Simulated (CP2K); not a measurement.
**HCl (hydrogen chloride) at Pade/SZV-MOLOPT-SR-GTH (core potential)**

What is the vertical ionisation energy of HCl (hydrogen chloride) at Pade/SZV-MOLOPT-SR-GTH (core potential)? 

The results are computed with CP2K 2026.2.

## (1) The system as given

HCl has 2 atoms, charge 0, and is taken as a singlet. SMILES: `Cl`. The coordinates come from a PBE0-D4/def2-TZVP relaxation.

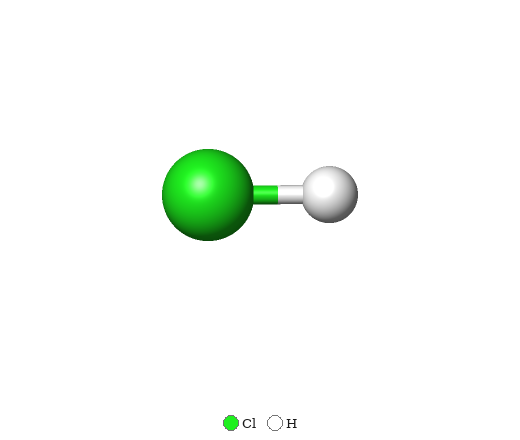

Viewed from a chosen angle; chlorine green, hydrogen white.

## (2) The energy at Pade/SZV-MOLOPT-SR-GTH (core potential)

job.inp

```
&GLOBAL
   PROJECT job
   RUN_TYPE ENERGY
   PRINT_LEVEL MEDIUM
&END GLOBAL

&FORCE_EVAL
   METHOD Quickstep
   &DFT
      BASIS_SET_FILE_NAME BASIS_MOLOPT
      POTENTIAL_FILE_NAME GTH_POTENTIALS
      CHARGE 0
      MULTIPLICITY 1
      ! Quickstep
      &QS
         METHOD GPW
         EPS_DEFAULT 1.0E-10
      &END QS
      &MGRID
         CUTOFF 400
         REL_CUTOFF 50
         NGRIDS 4
      &END MGRID
      &POISSON
         PERIODIC NONE
         POISSON_SOLVER WAVELET
      &END POISSON
      ! self-consistent field
      &SCF
         SCF_GUESS ATOMIC
         EPS_SCF 1.0E-06
         MAX_SCF 100
         ADDED_MOS 3
         &DIAGONALIZATION
            ALGORITHM STANDARD
         &END DIAGONALIZATION
         &MIXING
            METHOD DIRECT_P_MIXING
            ALPHA 0.4
         &END MIXING
      &END SCF
      ! functional
      &XC
         &XC_FUNCTIONAL PADE
         &END XC_FUNCTIONAL
      &END XC
      &PRINT
         &MOMENTS
            PERIODIC F
            REFERENCE COM
            MAX_MOMENT 1
         &END MOMENTS
         &MO ON
            ENERGIES T
            OCCUPATION_NUMBERS T
            NDIGITS 6
            &EACH
               QS_SCF 0
            &END EACH
            ADD_LAST NUMERIC
         &END MO
         &HIRSHFELD OFF
         &END HIRSHFELD
      &END PRINT
   &END DFT
   &SUBSYS
      ! vacuum box
      &CELL
         ABC [angstrom] 11.1 11.1 11.1
         PERIODIC NONE
      &END CELL
      &COORD
         Cl     6.096000     5.371500     5.830800
         H      5.004000     5.728500     5.269200
      &END COORD
      &KIND Cl
         BASIS_SET SZV-MOLOPT-SR-GTH-q7
         POTENTIAL GTH-PADE-q7
      &END KIND
      &KIND H
         BASIS_SET SZV-MOLOPT-SR-GTH-q1
         POTENTIAL GTH-PADE-q1
      &END KIND
   &END SUBSYS
&END FORCE_EVAL
```

Run with:

```
$ OMP_NUM_THREADS=1 cp2k.psmp job.inp > job.out
```

What it wrote, shortened:

```text
CP2K| version string:                                       CP2K version 2026.2
[...]
 GLOBAL| Method name                                                        CP2K
[...]
 GLOBAL| Run type                                                         ENERGY
[...]
 *** WARNING in qs_environment.F:2210 :: More added MOs requested than     ***
 *** available. The full set of unoccupied MOs will be used. Use           ***
 *** 'ADDED_MOS -1' to always use all available MOs and to get rid of this ***
[...]
 DFT| Spin restricted Kohn-Sham (RKS) calculation                            RKS
 DFT| Multiplicity                                                             1
[...]
 DFT| Charge                                                                   0
[...]
 FUNCTIONAL| PADE:
 QS| Method:                                                                 GPW
[...]
 QS| Density cutoff [a.u.]:                                                200.0
[...]
 QS| Relative density cutoff [a.u.]:                                        25.0
[...]
                             - Atoms:                                          2
[...]
                             - Spherical basis functions:                      5
[...]
 Number of electrons:                                                          8
[...]
     1 P_Mix/Diag. 0.40E+00    2.6     0.72144641       -15.4251128984 -1.54E+01
[...]
    10 DIIS/Diag.  0.56E-08    1.4     9.0460E-09       -15.5188708896 -6.62E-11
  *** SCF run converged in    10 steps ***
[...]
  Overlap energy of the core charge distribution:               0.00000034025736
  Self energy of the core charge distribution:                -35.12424175623532
  Core Hamiltonian energy:                                      8.37389983900027
  Hartree energy:                                              14.43694856876676
  Exchange-correlation energy:                                 -3.20547788135300
  Total energy:                                               -15.51887088956393
[...]
                     Mulliken Population Analysis
 #  Atom  Element  Kind  Atomic population                           Net charge
       1     Cl       1          7.233623                             -0.233623
       2     H        2          0.766377                              0.233623
 # Total charge                              8.000000                 -0.000000
[...]
  Dipole moment [Debye]
    X= -0.1517755E+01 Y=  0.4961891E+00 Z= -0.7805595E+00  Total=      1.7773735
 ENERGY| Total FORCE_EVAL ( QS ) energy [hartree]            -15.518870889563932
[...]
```

Run time: 20 s. Hardware: 1 thread of Intel Xeon Platinum 8375C at 2.90GHz (Ice Lake), shared host; peak memory 0.88 GiB.

## (3) The doublet cation at the same level

job.inp

```
&GLOBAL
   PROJECT job
   RUN_TYPE ENERGY
   PRINT_LEVEL MEDIUM
&END
&FORCE_EVAL
   METHOD Quickstep
   &DFT
      BASIS_SET_FILE_NAME BASIS_MOLOPT
      POTENTIAL_FILE_NAME GTH_POTENTIALS
      CHARGE 1
      MULTIPLICITY 2
      UKS T
      ! Quickstep
      &QS
         METHOD GPW
         EPS_DEFAULT 1.0E-10
      &END
      &MGRID
         CUTOFF 400
         REL_CUTOFF 50
         NGRIDS 4
      &END
      &POISSON
         PERIODIC NONE
         POISSON_SOLVER WAVELET
      &END
      &SCF
         SCF_GUESS ATOMIC
         EPS_SCF 1.0E-06
         MAX_SCF 30
         &OT
            MINIMIZER DIIS
            PRECONDITIONER FULL_ALL
         &END
         &OUTER_SCF
            EPS_SCF 1.0E-06
            MAX_SCF 10
         &END
      &END
      &XC
         &XC_FUNCTIONAL PADE
         &END
      &END
      ! extra output
      &PRINT
         &MOMENTS
            PERIODIC F
            REFERENCE COM
            MAX_MOMENT 1
         &END
         &MO_CUBES
            NLUMO 3
            NHOMO -1
            WRITE_CUBE F
         &END
         &HIRSHFELD OFF
         &END
      &END
   &END
   ! structure
   &SUBSYS
      &CELL
         ABC 11.1 11.1 11.1
         PERIODIC NONE
      &END
      &COORD
         Cl     0.546000    -0.178500     0.280800
         H     -0.546000     0.178500    -0.280800
      &END
      &TOPOLOGY
         &CENTER_COORDINATES
         &END
      &END
      &KIND Cl
         BASIS_SET SZV-MOLOPT-SR-GTH-q7
         POTENTIAL GTH-PADE-q7
      &END
      &KIND H
         BASIS_SET SZV-MOLOPT-SR-GTH-q1
         POTENTIAL GTH-PADE-q1
      &END
   &END
&END
```

Run with:

```
$ OMP_NUM_THREADS=1 cp2k.psmp -i job.inp > job.out 2>&1
```

What it wrote, shortened:

```text
CP2K| version string:                                       CP2K version 2026.2
[...]
 GLOBAL| Method name                                                        CP2K
[...]
 GLOBAL| Run type                                                         ENERGY
[...]
 DFT| Spin unrestricted (spin-polarized) Kohn-Sham calculation               UKS
 DFT| Multiplicity                                                             2
[...]
 DFT| Charge                                                                   1
[...]
 FUNCTIONAL| PADE:
 QS| Method:                                                                 GPW
[...]
 QS| Density cutoff [a.u.]:                                                200.0
[...]
 QS| Relative density cutoff [a.u.]:                                        25.0
[...]
                             - Atoms:                                          2
[...]
                             - Spherical basis functions:                      5
[...]
 Number of electrons:                                                          4
[...]
     1 OT DIIS     0.15E+00    2.8     0.26901590       -14.3470529047 -1.43E+01
[...]
    17 OT DIIS     0.15E+00    3.1     0.00000016       -15.0315467285 -1.21E-11
  *** SCF run converged in    17 steps ***
[...]
  Overlap energy of the core charge distribution:               0.00000034025736
  Self energy of the core charge distribution:                -35.12424175623532
  Core Hamiltonian energy:                                      7.32595708872598
  Hartree energy:                                              15.50434255993999
  Exchange-correlation energy:                                 -2.73760496121567
  Total energy:                                               -15.03154672852767
[...]
                     Mulliken Population Analysis
 #  Atom  Element  Kind  Atomic population (alpha,beta) Net charge  Spin moment
       1     Cl       1         3.715072     2.689696     0.595232     1.025376
       2     H        2         0.284928     0.310304     0.404768    -0.025376
 # Total charge and spin        4.000000     3.000000     1.000000     1.000000
[...]
  Dipole moment [Debye]
    X= -0.2074115E+01 Y=  0.6780759E+00 Z= -0.1066687E+01  Total=      2.4289012
[...]
 HOMO - LUMO gap [eV] :   -0.222186
 ENERGY| Total FORCE_EVAL ( QS ) energy [hartree]            -15.031546728527669
[...]
```

Wall time 46 s (1 thread of Intel Xeon Platinum 8375C at 2.90GHz (Ice Lake), shared host); peak memory 0.97 GiB.

## (4) Outcome

Level: Pade/SZV-MOLOPT-SR-GTH (core potential).

| quantity | value |
| --- | --- |
| singlet HCl: total energy | -15.51887 Eh |
| singlet HCl: dipole moment | 1.78 D |
| singlet HCl: HOMO energy | -7.13 eV |
| singlet HCl: LUMO energy | 3.57 eV |
| singlet HCl: HOMO–LUMO gap | 10.70 eV |
| doublet cation: total energy | -15.03155 Eh |
| doublet cation: HOMO energy (highest over α and β) | -19.03 eV |
| doublet cation: ⟨S²⟩ | 0.750 |
| vertical ionisation energy (to the doublet cation) | 13.261 eV |

What this shows: Removing an electron at fixed nuclei costs 13.26 eV (1279 kJ/mol). The negative HOMO energy of the first species, 7.13 eV, lies 6.13 eV below that difference. In a minimal basis such a difference can be off by several eV, whatever the method.
